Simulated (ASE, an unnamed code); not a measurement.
# A ladder of settings on Cu(111)/C(111) interface (72 atoms), part 3 of 3

One fixed geometry of Cu(111)/C(111) interface (72 atoms) is solved on a ladder of settings. A setting counts as converged where the r.m.s. difference of forces stays under 1 % of the r.m.s. force.

unnamed code; Kohn-Sham DFT, PBE, PAW (set soft_2), plane waves.

The cell: 18 Cu and 54 C. The host structure and its lattice constant were typed by rule, without a check against the phase diagram.

So far. Step 9 (Support functions high): Forces differ from the reference by 0.93 meV/Å r.m.s., 0.084 % of their size, well within a tolerance of 1 %; the energy by -3.9 meV/atom and the pressure by -0.049 GPa. It took 2.1 min and 20 cycles; the reference's time can't be set against it, since the two runs asked for unlike analyses.

## (11) Other settings

Changed here: hamiltonian.pseudopotentials.kind = "paw" and hamiltonian.pseudopotentials.source = "jth".

This step: Kohn-Sham DFT, PBE, PAW (jth set), plane waves (unnamed code).

input.yaml reads:

```yaml
crystal:
  lattice:
    - [6.7181, 0.0, 0.0]
    - [-1.43961, 7.48043, 0.0]
    - [0.0, 0.0, 10.55683]
  atoms:
    [... the 72 atom lines of step 2 ...]
kpoints:
  mp_grid: { grid: [2, 2, 1] }
hamiltonian:
  xc: pbe
  pseudopotentials: { kind: paw, source: jth }
scf:
  occupations: { method: gaussian, width: 0.025 }
output:
  forces: true
  stress: true
  populations: true
  dos:
    method: { smearing: { sigma: 0.08 } }
    de: 0.1
    projected:
      site_lists:
        C: [18, 19, 20, 21, 22, 23, 24, 25, 26, 27, 28, 29, 30, 31, 32, 33, 34, 35, 36, 37, 38, 39, 40, 41, 42, 43, 44, 45, 46, 47, 48, 49, 50, 51, 52, 53, 54, 55, 56, 57, 58, 59, 60, 61, 62, 63, 64, 65, 66, 67, 68, 69, 70, 71]
        Cu: [0, 1, 2, 3, 4, 5, 6, 7, 8, 9, 10, 11, 12, 13, 14, 15, 16, 17]
  eigenvalues: true
```

Launch:

```sh
dft run input.yaml --threads 8 --pin off --max-ram 15872MiB --backend cpu --events-out ev --progress --plain --runs-dir out
```

Numbers of over 12 decimals in the logs are rounded to 6 here.

Log:

```text
Warning: <dir> the checks of this Cu dataset prove no rule for summing its radial tables, as where they were carried onto another mesh than they were made on, and Gregory's rule is taken, under which a leading mesh point left out moves its sums only by what lay on the interval it spanned. [...]
Warning: <dir> the checks of this C dataset prove no rule for summing its radial tables, as where they were carried onto another mesh than they were made on, and Gregory's rule is taken, under which a leading mesh point left out moves its sums only by what lay on the interval it spanned. [...]
[...]
Crystal: 72 atoms, lattice volume = 530.526 Å³
Basis set: ecut = 1350 eV, 59779 PW (Γ), exchange–correlation on 240×270×360 points (8 copies of the dense FFT grid, shifted against one another)
Bands: 351, of which v1, the nominal top of the filled ones, is band 279 counted from 1 (278 counted from 0)
Symmetry: 1 space group operations
[...]
k-points: 4
[...]
SCF iter   1: F=—  HF=-132773.693425 eV  |F-HF|=—  |Δ(HF+E_count)|=         —  Δρ=1.27e-1  dr2=8.54e1  ethr=3.10e-3  ⟨swp⟩=7.5  Hψ=7970  notcnv=0  defer=156
[...]
SCF iter  15: F=—  HF=-132756.570567 eV  |F-HF|=—  |Δ(HF+E_count)|=   6.46e-8  Δρ=2.92e-6  dr2=1.07e-7  ethr=1.30e-10  ⟨swp⟩=2.0  Hψ=1554  notcnv=0  defer=252
SCF iter  16: F=-132756.570567 eV  HF=-132756.570567 eV  |F-HF|=1.99e-8  |Δ(HF+E_count)|=   1.23e-8  Δρ=1.02e-6  dr2=2.06e-8  ethr=1.79e-11  ⟨swp⟩=15.0  Hψ=7704  notcnv=0
SCF 1 converged in 16 iterations: F = -132756.570567 eV  dr2 = 2.06e-8
[...]
SCF converged after 16 iterations
Free energy (F): -132756.570567 eV
[...]
Internal energy: -132756.563559 eV  (E = F + TS)
E sigma→0 (E₀):  -132756.567063 eV
Entropy (-TS):   -0.007007 eV (-0.097 meV/atom)
Fermi energy:    15.807947 eV
[...]
Σ components = -132756.570567   (vs F -132756.570567, Δ=0.00e0)
--- Forces (eV/Å), atoms counted from 1 ---
  atom   1  Cu    -0.22802020    -0.13527633     1.41705691
  atom   2  Cu     0.05535639    -0.22494479     1.03922851
  atom   3  Cu     0.39325996     0.05227977     1.13008706
  atom   4  Cu    -0.01049840     0.09211901     0.58143492
[...]
atom  72  C      0.18412280     1.41886807     2.35914037
  max |Σ_I F_I| component: 7.18e-4 eV/Å
--- Stress (GPa, compression-positive) ---
       -1.732373       0.078711       0.324084
        0.078711      -0.921086      -0.726105
        0.324084      -0.726105       6.214130
  P = ⅓ Tr σ = 1.1869 GPa (11.869 kbar)
--- Band table (eV) ---
[...]
--- Löwdin populations: 72 sites ---
  site symbol       q [e]
     0     Cu     18.5412
     1     Cu     18.7224
     2     Cu     18.5457
[...]
71      C      3.9806
  spilling = 0.005257 (of n_electrons = 558.000000)
```

Wall time 57 s (8 threads of Intel Xeon Platinum 8488C (Sapphire Rapids), shared host); peak memory 12 GiB; 7 min of CPU time.

The program notes that it cut back its work space to fit the memory limit. Further notices: radial quadrature taken.

Forces differ from the reference by 5.3 meV/Å r.m.s., 0.48 % of their size; the pressure by -0.34 GPa. It took 57 s and 16 cycles; the reference's time can't be set against it, since the two runs asked for unlike analyses.

## (12) The ladder side by side

Each row is set against the plane-wave reference (Kohn-Sham DFT, PBE, PAW (set soft_2), plane waves; r.m.s. force component 1.10 eV/Å). Energies are set beside the reference only for runs with its functional, potentials and electron count. The program adds a Pulay correction for the finite basis to its stress, so pressure follows the cutoff otherwise than in a code without one. Times are for 8 threads of Intel Xeon Platinum 8488C (Sapphire Rapids), shared host. The reference's time includes the DOS and grids, which some other runs skip.

| run | Δ force, r.m.s. (meV/Å) | share of r.m.s. force (%) | Δ energy (meV/atom) | Δ pressure (GPa) | cycles | time | host memory (GiB) |
| --- | --- | --- | --- | --- | --- | --- | --- |
| reference | - | - | - | - | 15 | 14 s | 3.5 |
| accuracy high | 0.013 | 0.0012 | 0 | -1.0e-4 | 18 | 14 s | 3.6 |
| functional LDA | 42.9 | 3.89 | - | -14.3 | 15 | 11 s | 3.5 |
| cutoff 250 eV | 182 | 16.5 | 926 | 7.53 | 11 | 5.2 s | 2.0 |
| Γ point alone | 103 | 9.37 | 19.4 | -0.0356 | 13 | 2.9 s | 0.99 |
| cutoff 200 eV | 539 | 48.9 | 4901 | 13.9 | 11 | 4.8 s | 1.6 |
| dispersion D3(BJ)+ATM | 6.60 | 0.599 | - | -4.93 | 15 | 12 s | 3.6 |
| support functions high | 0.927 | 0.0841 | -3.88 | -0.0494 | 20 | 2.1 min | 3.5 |
| support functions low | 1.56 | 0.142 | -3.93 | -0.0335 | 14 | 41 s | 1.7 |
| hamiltonian.pseudopotentials.kind = "paw" and hamiltonian.pseudopotentials.source = "jth" | 5.31 | 0.482 | - | -0.341 | 16 | 57 s | 12 |

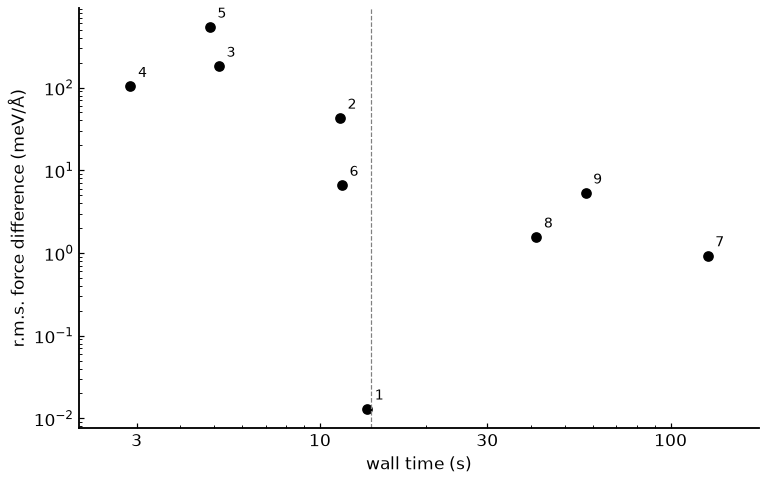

Force difference from the reference against wall time; the dashed line marks the reference's time. Points: 1 accuracy high; 2 functional LDA; 3 cutoff 250 eV; 4 Γ point alone; 5 cutoff 200 eV; 6 dispersion D3(BJ)+ATM; 7 support functions high; 8 support functions low; 9 hamiltonian.pseudopotentials.kind = "paw" and hamiltonian.pseudopotentials.source = "jth".

## (13) The reference in detail

The comparisons rest on this run, so its electronic structure is set out here.

Length of the force by element:

| element | coordination | atoms | mean length of the force (eV/Å) | spread | least | most |
| --- | --- | --- | --- | --- | --- | --- |
| C | all | 54 | 1.97 | 0.743 | 0.638 | 4.38 |
| Cu | all | 18 | 1.07 | 0.354 | 0.545 | 1.60 |

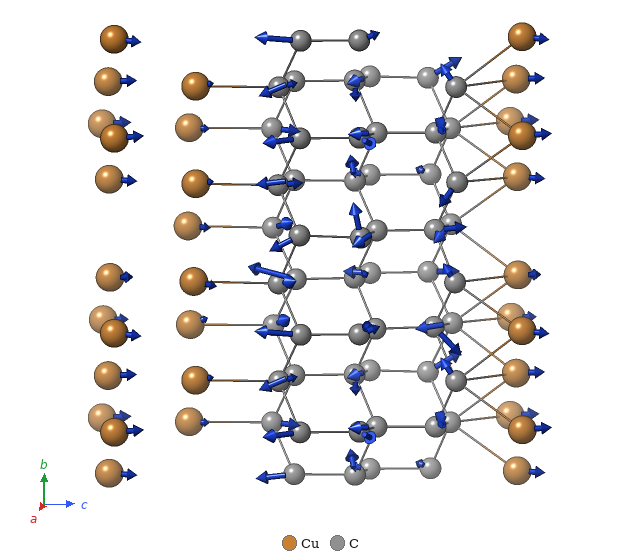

Forces as arrows; the longest in the cell is 4.38 eV/Å. Drawn is a slice 4 Å thick, seen along the normal of the bc plane, with neighbouring cells across it. Bonds to atoms that aren't drawn are left out.

Intrinsic-atomic-orbital charges by element:

| element | coordination | atoms | mean charge (e) | spread | least | most |
| --- | --- | --- | --- | --- | --- | --- |
| C | all | 54 | -0.104 | 0.162 | -0.454 | 0.0158 |
| Cu | all | 18 | 0.311 | 0.092 | 0.208 | 0.412 |

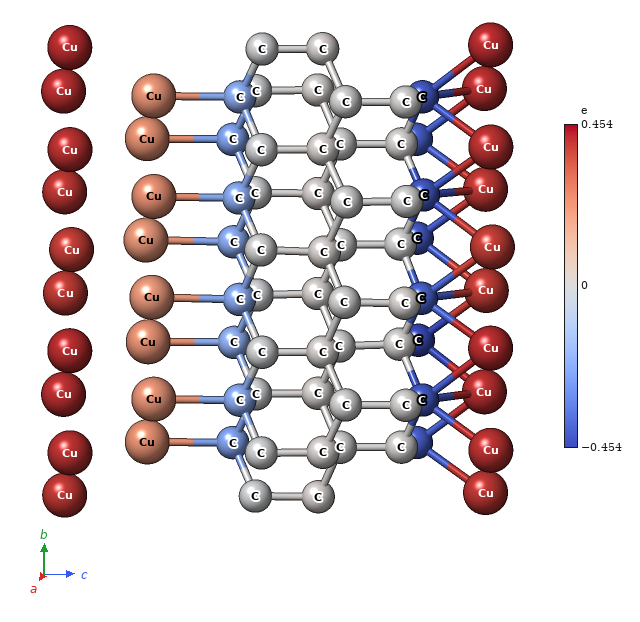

Atoms coloured by intrinsic-atomic-orbital charge. Drawn is a slice 4 Å thick, seen along the normal of the bc plane, with neighbouring cells across it. Bonds to atoms that aren't drawn are left out.

By region:

| region | atoms | mean length of the force (eV/Å) | net charge (e) |
| --- | --- | --- | --- |
| Cu | 18 | 1.07 | 5.6 |
| C | 54 | 1.97 | -5.6 |

States in the cell by windows of 1 eV, zero at the Fermi level; the larger projections on atomic orbitals stand beside the total:

| from (eV) | to (eV) | total | Cu d | C p | Cu s | C s |
| --- | --- | --- | --- | --- | --- | --- |
| -10 | -9 | 9.2 | 0.2 | 7.0 | 0.3 | 1.7 |
| -9 | -8 | 17.8 | 0.4 | 13.6 | 1.6 | 2.2 |
| -8 | -7 | 17.3 | 0.6 | 14.0 | 0.8 | 1.8 |
| -7 | -6 | 20.7 | 1.3 | 15.9 | 1.9 | 1.5 |
| -6 | -5 | 34.6 | 8.9 | 20.6 | 3.5 | 1.4 |
| -5 | -4 | 37.7 | 21.1 | 13.7 | 1.8 | 0.7 |
| -4 | -3 | 67.9 | 51.0 | 14.5 | 1.1 | 0.8 |
| -3 | -2 | 81.8 | 67.9 | 11.2 | 1.6 | 0.7 |
| -2 | -1 | 28.6 | 18.8 | 7.3 | 1.6 | 0.5 |
| -1 | 0 | 12.7 | 4.6 | 6.0 | 0.8 | 0.8 |
| 0 | 1 | 12.8 | 2.1 | 6.0 | 1.7 | 1.1 |
| 1 | 2 | 3.7 | 0.5 | 0.6 | 1.3 | 0.2 |
| 2 | 3 | 2.6 | 0.2 | 0.3 | 0.8 | 0.2 |
| 3 | 4 | 12.6 | 0.7 | 3.5 | 3.8 | 1.4 |
| 4 | 5 | 8.4 | 0.3 | 2.2 | 2.0 | 1.4 |

Between -26 and -10 eV lie 86 more states.

The stored curve holds about 414 of the 558 electrons; the rest, give or take the few that broadening carries across the Fermi level, lie in deeper levels below its range.

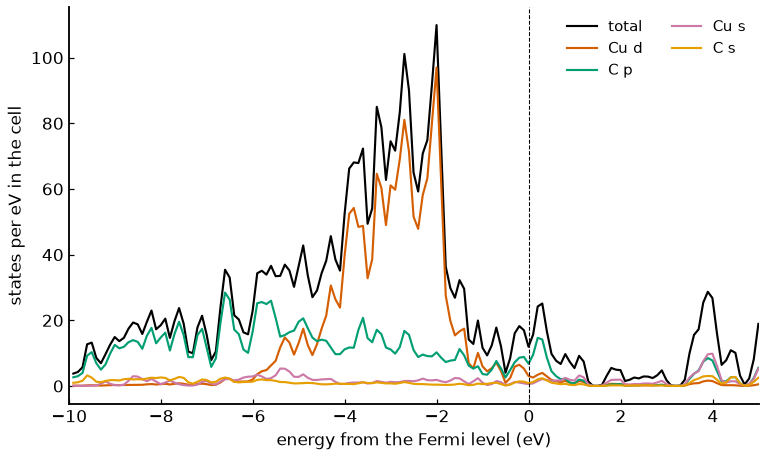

Total and projected density of states, with the broadening of the input.

The levels nearest the highest filled one (over half full), pooled over k-points and spins:

| level less the highest filled one (eV) | occupation |
| --- | --- |
| -0.149 | 2 |
| -0.146 | 2 |
| -0.140 | 2 |
| -0.124 | 2 |
| -0.0637 | 2 |
| 0 | 1.09 |
| 0.0041 | 0.907 |
| 0.116 | 0 |
| 0.122 | 0 |
| 0.161 | 0 |
| 0.163 | 0 |
| 0.179 | 0 |

Planar average of the electrostatic potential energy along the normal, with the Fermi level as zero, after a running mean with a triangular window 4 Å wide at its base:

| height (Å) | potential energy (eV) |
| --- | --- |
| 0.0 | -10.24 |
| 0.4 | -9.55 |
| 0.9 | -9.14 |
| 1.3 | -8.92 |
| 1.6 | -8.74 |
| 2.1 | -8.21 |
| 2.5 | -7.53 |
| 2.9 | -7.10 |
| 3.4 | -7.21 |
| 3.8 | -7.78 |
| 4.1 | -8.45 |
| 4.5 | -9.64 |
| 5.0 | -10.57 |
| 5.4 | -11.04 |
| 5.9 | -11.30 |
| 6.3 | -11.51 |
| 6.6 | -11.64 |
| 7.0 | -11.78 |
| 7.5 | -11.87 |
| 7.9 | -11.93 |
| 8.4 | -12.03 |
| 8.8 | -12.08 |
| 9.1 | -12.01 |
| 9.5 | -11.69 |
| 10.0 | -11.20 |
| 10.4 | -10.50 |

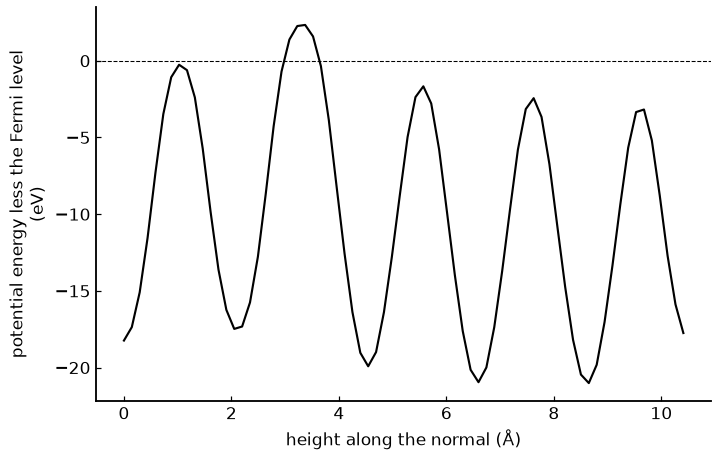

Planar average of the electrostatic potential energy; the dashed line is the Fermi level.

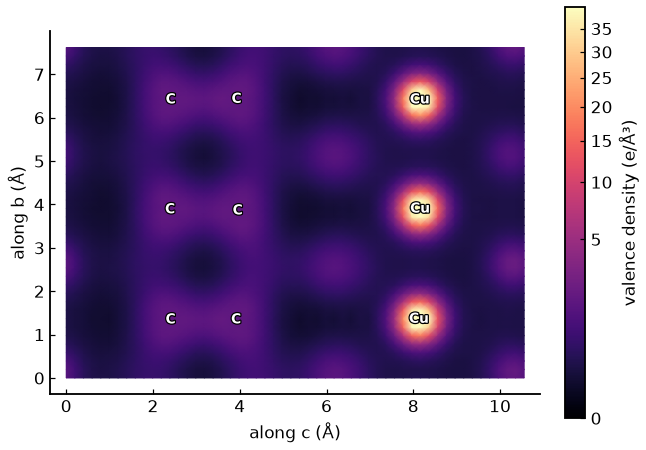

Valence density in the cb plane at fractional x = 0.001, with atoms of Cu and C within 0.2 Å of it. It is the smooth field of the valence electrons, not physical close to the nuclei. The map starts off the cell's origin, so that atoms lie inside it. The colour scale is stretched toward low values.

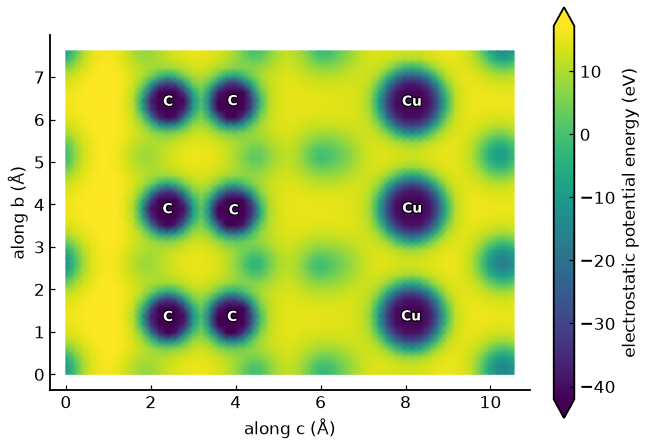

Electrostatic potential energy in the cb plane at fractional x = 0.001, with atoms of Cu and C within 0.2 Å of it. With pseudopotentials it is smooth inside the atoms' cores, unlike the true potential. The map starts off the cell's origin, so that atoms lie inside it.

Mean intrinsic-atomic-orbital charges: C -0.10, Cu +0.31 e. Charges this small depend on the projection, at times even in sign. By these charges the region 'Cu' has given 5.6 e to 'C'; where the regions aren't neutral units, this includes their ionic charge. Within 0.4 eV of the Fermi level the largest share is C p (59 % of the projected weight).

## (14) Distances and neighbours

These statistics describe the geometry on which the runs were made.

Density 5.61 g/cm³, 7.368 Å³ an atom.

Pair distribution functions g(r), in bins of 0.2 Å:

| r (Å) | total | C-C | C-Cu | Cu-Cu |
| --- | --- | --- | --- | --- |
| 1.40 | 0.07 | 0.13 | 0.00 | 0.00 |
| 1.60 | 3.27 | 5.82 | 0.00 | 0.00 |
| 1.80 | 0.00 | 0.00 | 0.00 | 0.00 |
| 2.00 | 0.00 | 0.00 | 0.00 | 0.00 |
| 2.20 | 0.59 | 0.00 | 1.57 | 0.00 |
| 2.40 | 0.70 | 1.02 | 0.04 | 1.70 |
| 2.60 | 4.05 | 5.07 | 0.76 | 14.48 |
| 2.80 | 0.06 | 0.05 | 0.09 | 0.00 |
| 3.00 | 2.42 | 3.94 | 0.52 | 0.00 |
| 3.20 | 0.18 | 0.00 | 0.48 | 0.00 |
| 3.40 | 0.46 | 0.01 | 1.21 | 0.00 |
| 3.60 | 0.99 | 1.21 | 0.38 | 2.69 |
| 3.80 | 0.68 | 1.05 | 0.24 | 0.00 |
| 4.00 | 0.98 | 1.26 | 0.70 | 0.00 |
| 4.20 | 0.29 | 0.04 | 0.71 | 0.00 |
| 4.40 | 2.61 | 3.21 | 0.94 | 7.23 |
| 4.60 | 1.44 | 1.62 | 1.42 | 0.00 |
| 4.80 | 0.42 | 0.07 | 1.02 | 0.00 |
| 5.00 | 1.01 | 1.01 | 0.84 | 1.98 |
| 5.20 | 0.97 | 1.22 | 0.63 | 0.74 |
| 5.40 | 0.92 | 0.94 | 1.06 | 0.00 |
| 5.60 | 1.18 | 1.36 | 0.93 | 1.18 |
| 5.80 | 1.09 | 0.74 | 1.64 | 0.99 |
| 6.00 | 0.41 | 0.20 | 0.80 | 0.00 |
| 6.20 | 0.58 | 0.41 | 0.79 | 0.90 |
| 6.40 | 1.20 | 1.29 | 1.25 | 0.00 |
| 6.60 | 0.96 | 0.91 | 1.02 | 1.05 |
| 6.80 | 2.04 | 2.26 | 1.43 | 3.62 |

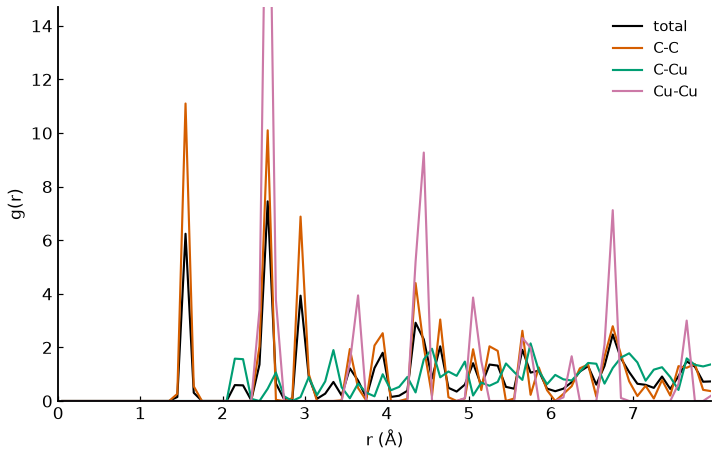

Pair distribution functions, with peaks cut at 14.

A closer look about C19, which bears the longest force: 14 atoms, nearest first, numbered in the order of the input, with positions taken from that point.

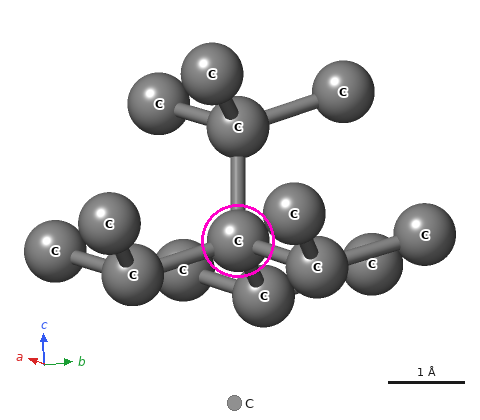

The atoms of the table, within 2.6 Å (arrows a, b, c point along x, y, z); some may hide others; the central atom is ringed.

| atom | x | y | z | distance (Å) | intrinsic-atomic-orbital charge (e) | Fx | Fy | Fz (eV/Å) |
| --- | --- | --- | --- | --- | --- | --- | --- | --- |
| C19 | 0.00 | 0.00 | 0.00 | 0.00 | -0.01 | 2.49 | 1.23 | -3.39 |
| C62 | -1.36 | -0.25 | -0.54 | 1.49 | -0.21 | -1.42 | 0.00 | 0.96 |
| C22 | 0.03 | 0.03 | 1.52 | 1.52 | 0.01 | 0.17 | 0.21 | 0.58 |
| C44 | 1.03 | -1.08 | -0.52 | 1.58 | -0.20 | -1.60 | 0.29 | 0.92 |
| C20 | 0.57 | 1.40 | -0.54 | 1.60 | -0.21 | -1.99 | 0.18 | 1.20 |
| C45 | -0.47 | -1.35 | 2.01 | 2.46 | 0.00 | 0.95 | 0.28 | -0.65 |
| C61 | -1.85 | -1.63 | -0.02 | 2.47 | -0.01 | -0.81 | 0.20 | -3.38 |
| C43 | 0.52 | -2.44 | -0.04 | 2.49 | 0.00 | 0.60 | -0.94 | -2.37 |
| C21 | -0.89 | 1.16 | 2.04 | 2.51 | 0.00 | -0.91 | -1.17 | -1.69 |
| C39 | 1.46 | 0.30 | 2.03 | 2.52 | 0.00 | 0.64 | 0.18 | -1.60 |
| C31 | -2.36 | 0.89 | -0.06 | 2.52 | 0.00 | 0.62 | -0.95 | -1.93 |
| C37 | 2.42 | -0.79 | -0.04 | 2.55 | 0.00 | 1.13 | 0.00 | -2.29 |
| C25 | -0.44 | 2.52 | -0.04 | 2.56 | -0.01 | 0.75 | -0.21 | -2.56 |
| C55 | 1.95 | 1.70 | -0.03 | 2.59 | 0.00 | 0.91 | -0.19 | -3.01 |

## (15) Results

| Item | Value |
| --- | --- |
| free energy per atom | -1844.0144 eV/atom |
| density | 5.61 g/cm³ |
| pressure | 1.528 GPa |
| r.m.s. force component | 1.102 eV/Å |
| wall time of the 10 DFT runs | 4.8 min |

**Reading.** Tightening the reference moves its forces by 0.0012 % with the preset high at the same cutoff, within the tolerance. No finished run tests a higher cutoff or a denser k-mesh on its own, so convergence there is open, and in a cell without a clear gap sampling can be the largest error. Of the other numerical variants, support functions high (0.084 %) and support functions low (0.14 %) stay within 1 % of the reference; Γ point alone (9.4 %), cutoff 250 eV (16 %) and cutoff 200 eV (49 %) lie over 1 %. Among the changes of functional, dispersion, potentials or spin set against this reference that can be judged, functional LDA moves the forces most, by 43 meV/Å r.m.s. (3.9 %). Left aside here: hamiltonian.pseudopotentials.kind = "paw" and hamiltonian.pseudopotentials.source = "jth" (5.3 meV/Å). At 72 atoms the fastest of the runs at a preset level, support functions low, takes roughly 3.0 times the time of plane waves (whose run also made extra analyses, so the like-for-like ratio is larger), in 14 SCF cycles against 15. Differences between support functions and plane waves include what basis error the plane-wave run still has.

2 levels are partly filled, by over 2 % (on the run's k-points): no clear gap opens at this level. Levels of broken or missing bonds inside a gap of the host would look the same.

Caveats: The geometry was built by rule, was displaced at random and isn't relaxed at this level: its force components are 1.1 eV/Å r.m.s. The stress is far from hydrostatic: its diagonal is -1.4, -0.5, 6.5 GPa, compression counted positive. The pressure of 1.5 GPa belongs to a cell and atoms that aren't relaxed at this level.

[Logs are printed without paths, hosts, clocks, repeated set-up lines and the standing remarks that a program may print on its own settings, such as how far it seeks lower states.]

[Hosts, paths, dates, database ids (printed as entryN), source tags and the programs' standing remarks are cut or masked in the printed files.]
